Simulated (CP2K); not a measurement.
# A workflow on PH2 (SMILES [PH2])

We compute a geometry optimisation (USVWN5/QZV3P-GTH), then vibrational wavenumbers of PH2. 

The results are computed with CP2K 2026.2.

### Step 1. The structure to begin with

The species is PH2 (3 atoms), meant as a doublet with charge 0. SMILES: `[PH2]`. All atoms were displaced at random from a relaxed shape. The run starts from this shape.

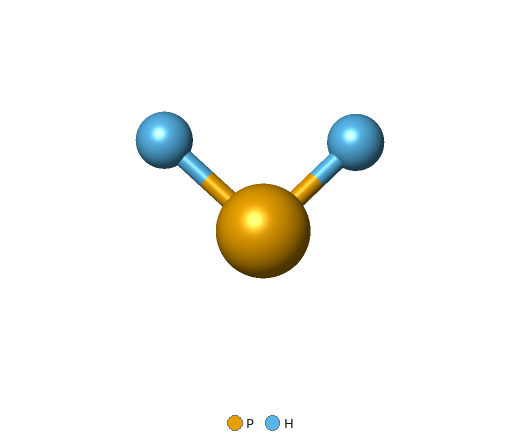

Viewed from a chosen angle; phosphorus amber, hydrogen blue.

### Step 2. A geometry optimisation at USVWN5/QZV3P-GTH (core potential, ngrids 4) (run 1)

Input file molecule.xyz:

```xyz
3

P      0.496901    -0.322794     0.262271
H      0.153217     1.019190     0.186487
H     -0.686848    -0.719065    -0.415895
```

Input file run.inp:

```
&GLOBAL
  PROJECT run
  RUN_TYPE GEO_OPT
  PRINT_LEVEL LOW
&END

&FORCE_EVAL
  METHOD QUICKSTEP
  &DFT
    BASIS_SET_FILE_NAME GTH_BASIS_SETS
    POTENTIAL_FILE_NAME GTH_POTENTIALS
    CHARGE 0
    MULTIPLICITY 2
    LSD T
    &QS
      METHOD GPW
      EPS_DEFAULT 1.0E-10
    &END
    &MGRID
      CUTOFF 270
      REL_CUTOFF 40
      NGRIDS 4
    &END
    # isolated system
    &POISSON
      PERIODIC NONE
      POISSON_SOLVER MULTIPOLE
    &END
    &SCF
      SCF_GUESS ATOMIC
      EPS_SCF 5.0E-07
      MAX_SCF 40
      &OT ON
        MINIMIZER DIIS
        PRECONDITIONER FULL_ALL
      &END
      &OUTER_SCF
        EPS_SCF 5.0E-07
        MAX_SCF 6
      &END
    &END
    # functional
    &XC
      &XC_FUNCTIONAL
        &LDA_X
        &END
        &LDA_C_VWN
        &END
      &END
    &END
    &PRINT
      &MOMENTS
        PERIODIC F
        REFERENCE COM
        MAX_MOMENT 1
      &END
      &MULLIKEN OFF
      &END
      &HIRSHFELD OFF
      &END
    &END
  &END
  &SUBSYS
    &CELL
      ABC [angstrom] 7.6 8.1 7.1
      PERIODIC NONE
    &END
    &TOPOLOGY
      COORD_FILE_NAME molecule.xyz
      COORD_FILE_FORMAT XYZ
      &CENTER_COORDINATES
      &END
    &END
    &KIND P
      BASIS_SET QZV3P-GTH-q5
      POTENTIAL GTH-PADE-q5
    &END
    &KIND H
      BASIS_SET QZV3P-GTH-q1
      POTENTIAL GTH-PADE-q1
    &END
  &END
&END

# ionic moves
&MOTION
  &GEO_OPT
    OPTIMIZER BFGS
    MAX_ITER 60
    MAX_FORCE 2.0E-04
    RMS_FORCE 1.3E-04
  &END
  &PRINT
    &TRAJECTORY
      &EACH
        GEO_OPT 1
      &END
    &END
    &FORCES ON
      &EACH
        GEO_OPT 1
      &END
    &END
    &RESTART OFF
    &END
    &RESTART_HISTORY OFF
    &END
  &END
&END
```

Command:

```sh
$ OMP_NUM_THREADS=2 cp2k.psmp run.inp > run.out
```

The program printed:

```text
CP2K| version string:                                       CP2K version 2026.2
[...]
 GLOBAL| Method name                                                        CP2K
[...]
 GLOBAL| Run type                                                        GEO_OPT
[...]
                             - Atoms:                                          3
[...]
                             - Spherical basis functions:                     57
[...]
 Number of electrons:                                                          4
[...]
     1 OT DIIS     0.15E+00    0.3     0.11055290        -7.1400212489 -7.14E+00
[...]
  *** SCF run converged in    19 steps ***
[...]
 ENERGY| Total FORCE_EVAL ( QS ) energy [hartree]             -7.695999154886239
[...]
 OPT| Step number                                                              0
[...]
 OPT| Total energy [hartree]                                       -7.6959991549
[...]
 OPT| Step number                                                              3
[...]
 OPT| Total energy [hartree]                                       -7.6968364321
[...]
 OPT| Step number                                                              4
[...]
 OPT| Total energy [hartree]                                       -7.6968371035
[...]
 ***                    GEOMETRY OPTIMIZATION COMPLETED                      ***
[...]
     6 OT DIIS     0.15E+00    0.3     0.00000021        -7.6968371035 -1.30E-10
  *** SCF run converged in     6 steps ***
[...]
  Overlap energy of the core charge distribution:               0.00000004264877
  Self energy of the core charge distribution:                -19.22180790459216
  Core Hamiltonian energy:                                      4.40669729787214
  Hartree energy:                                               9.36080474702781
  Exchange-correlation energy:                                 -2.24253128646407
  Total energy:                                                -7.69683710350751
[...]
  Ideal and single determinant S**2 :                    0.750000       0.752984
[...]
  Dipole moment [Debye]
    X= -0.5310160E+00 Y=  0.3318269E+00 Z= -0.2633982E+00  Total=      0.6793127
 ENERGY| Total FORCE_EVAL ( QS ) energy [hartree]             -7.696837103507514
[...]
```

Wall time 16 s (2 threads of Intel Xeon Platinum 8488C (Sapphire Rapids), shared host); peak memory 0.36 GiB.

The path in brief:

| step | energy from the first frame kept (eV) |
| --- | --- |
| 0 | 0.0000 |
| 1 | -0.0193 |
| 2 | -0.0227 |
| 3 | -0.0228 |
| 4 | -0.0228 |

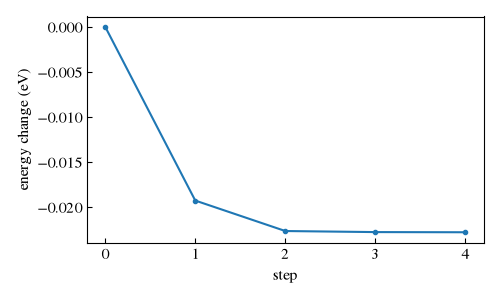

Energy along the run.

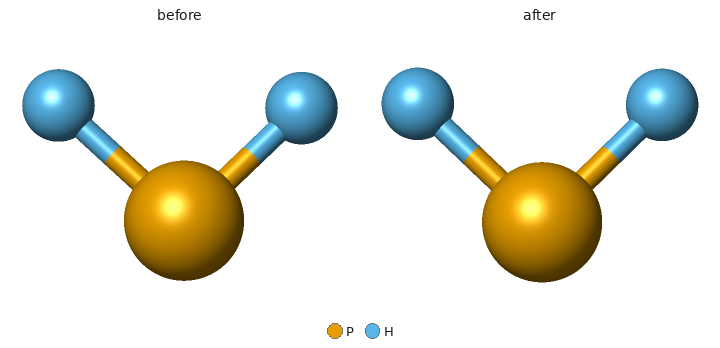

Before and after, at one scale.

After the run. Bond lengths: P1–H2 1.432 Å, P1–H3 1.432 Å. Angles: H2–P1–H3 90.5°.

### Step 3. Vibrational wavenumbers at USVWN5/QZV3P-GTH (core potential, ngrids 4) (run 2)

Input file job.py:

```python
import numpy as np
from ase import Atoms
from ase.calculators.cp2k import CP2K
from ase.vibrations import Vibrations
from ase.thermochemistry import IdealGasThermo

atoms = Atoms(['P', 'H', 'H'],
              positions=[(4.403848, 3.556313, 3.893713),
                         (4.036766, 4.938063, 3.808541),
                         (3.202855, 3.183010, 3.209237)])
atoms.set_cell([7.6, 8.2, 7.1])
atoms.center()
inp = """
&FORCE_EVAL
    METHOD QUICKSTEP
    &DFT
        BASIS_SET_FILE_NAME GTH_BASIS_SETS
        POTENTIAL_FILE_NAME GTH_POTENTIALS
        MULTIPLICITY 2
        UNRESTRICTED_KOHN_SHAM T
        &QS
            METHOD GPW
            EPS_DEFAULT 1.0E-10
        &END QS
        &MGRID
            CUTOFF 270
            REL_CUTOFF 40
            NGRIDS 4
        &END MGRID
        &POISSON
            PERIODIC NONE
            POISSON_SOLVER MULTIPOLE
        &END POISSON
        &SCF
            SCF_GUESS ATOMIC
            EPS_SCF 2.0E-07
            MAX_SCF 40
            &OT
                MINIMIZER DIIS
                PRECONDITIONER FULL_ALL
            &END OT
            &OUTER_SCF
                EPS_SCF 2.0E-07
                MAX_SCF 6
            &END OUTER_SCF
        &END SCF
        &XC
            &XC_FUNCTIONAL
                &LDA_X
                &END LDA_X
                &LDA_C_VWN
                &END LDA_C_VWN
            &END XC_FUNCTIONAL
        &END XC
        &PRINT
            &MOMENTS
                PERIODIC F
                REFERENCE COM
                MAX_MOMENT 1
            &END MOMENTS
            &MULLIKEN OFF
            &END MULLIKEN
            &HIRSHFELD OFF
            &END HIRSHFELD
        &END PRINT
    &END DFT
    &SUBSYS
        &KIND P
            BASIS_SET QZV3P-GTH-q5
            POTENTIAL GTH-PADE-q5
        &END KIND
        &KIND H
            BASIS_SET QZV3P-GTH-q1
            POTENTIAL GTH-PADE-q1
        &END KIND
    &END SUBSYS
&END FORCE_EVAL
"""
calc = CP2K(command="cp2k.psmp -s", label="qs", inp=inp, basis_set=None, basis_set_file=None, potential_file=None, pseudo_potential=None, xc=None, cutoff=None, max_scf=None, charge=None, uks=False,
            force_eval_method=None, print_level="LOW", poisson_solver=None, stress_tensor=False)
atoms.calc = calc
energy = atoms.get_potential_energy()
print(f"energy {energy:.6f} eV")
vib = Vibrations(atoms, delta=0.01)
vib.run()
vib.summary()
modes = vib.get_energies()[-3:]
thermo = IdealGasThermo(vib_energies=modes, potentialenergy=energy, atoms=atoms, geometry="nonlinear", symmetrynumber=2, spin=0.5, ignore_imag_modes=True)
thermo.get_gibbs_energy(temperature=298.15, pressure=101325.0)
```

Command:

```sh
$ OMP_NUM_THREADS=2 python job.py
```

The program printed:

```text
energy -209.441508 eV
---------------------
  #    meV     cm^-1
---------------------
  0   23.0i    185.9i
  1    5.6i     45.5i
  2    0.8       6.1
  3    6.4      51.9
  4   22.4     180.3
  5   30.2     243.2
  6  130.7    1053.9
  7  284.3    2293.1
  8  288.1    2324.0
---------------------
Zero-point energy: 0.381 eV
Enthalpy components at T = 298.15 K:
===============================
Enthalpy components at T = 298.15 K:
===============================
E_pot               -209.442 eV
E_ZPE                  0.352 eV
Cv_trans (0->T)        0.039 eV
Cv_rot (0->T)          0.039 eV
Cv_vib (0->T)          0.001 eV
-------------------------------
U                   -209.012 eV
===============================
(C_v -> C_p)           0.026 eV
-------------------------------
H                   -208.986 eV
===============================

Entropy components at T = 298.15 K and P = 101325.0 Pa:
=================================================
{"":15s}{"S":13s}     {"T*S:13s}
S_trans (1 bar)    0.0015801 eV/K        0.471 eV
S_rot              0.0005628 eV/K        0.168 eV
S_elec             0.0000597 eV/K        0.018 eV
S_vib              0.0000033 eV/K        0.001 eV
S (1 bar -> P)    -0.0000011 eV/K       -0.000 eV
-------------------------------------------------
S                  0.0022049 eV/K        0.657 eV
=================================================

Free energy components at T = 298.15 K and P = 101325.0 Pa:
=======================
    H       -208.986 eV
 -T*S         -0.657 eV
-----------------------
    G       -209.644 eV
=======================
```

qs.out, cut to the lines that bear on the results:

```text
CP2K| version string:                                       CP2K version 2026.2
[...]
 GLOBAL| Method name                                                        CP2K
[...]
 GLOBAL| Run type                                                   ENERGY_FORCE
[...]
                             - Atoms:                                          3
[...]
                             - Spherical basis functions:                     57
[...]
  *** SCF run converged in     8 steps ***
[...]
  *** SCF run converged in    10 steps ***
[...]
  Overlap energy of the core charge distribution:               0.00000004686679
  Self energy of the core charge distribution:                -19.22180790459216
  Core Hamiltonian energy:                                      4.41131470717027
  Hartree energy:                                               9.35780193685985
  Exchange-correlation energy:                                 -2.24410789454936
  Total energy:                                                -7.69679910824462
[...]
  Ideal and single determinant S**2 :                    0.750000       0.752974
[...]
  Dipole moment [Debye]
    X= -0.5345829E+00 Y=  0.3382286E+00 Z= -0.2641714E+00  Total=      0.6855392
  Decoupling Energy:                                               0.0000535706
 ENERGY| Total FORCE_EVAL ( QS ) energy [hartree]             -7.696799108248094
[...]
 Number of electrons:                                                          4
[...]
```

It took 63 s on 2 threads of Intel Xeon Platinum 8488C (Sapphire Rapids), shared host; peak memory 0.36 GiB.

### Step 4. Outcome

```
                                                                          quantity             value
                                  run 1, USVWN5/QZV3P-GTH: total energy at the end       -7.69684 Eh
                                            run 1, USVWN5/QZV3P-GTH: dipole moment            0.68 D
                                                     run 1, USVWN5/QZV3P-GTH: ⟨S²⟩             0.753
                                             run 2, USVWN5/QZV3P-GTH: total energy       -7.69683 Eh
                               run 2, USVWN5/QZV3P-GTH: lowest harmonic wavenumber         1054 cm⁻¹
                              run 2, USVWN5/QZV3P-GTH: highest harmonic wavenumber         2324 cm⁻¹
                                        run 2, USVWN5/QZV3P-GTH: zero-point energy       34.0 kJ/mol
run 2, USVWN5/QZV3P-GTH: ideal-gas entropy at 298.15 K (symmetry number 2 as used)  50.8 cal/(mol K)
```

What this shows: The optimisation (run 1, USVWN5/QZV3P-GTH) took 4 steps and changed the energy by -0.023 eV. All 3 modes (run 2, USVWN5/QZV3P-GTH) are real, so the shape is a minimum at this level.
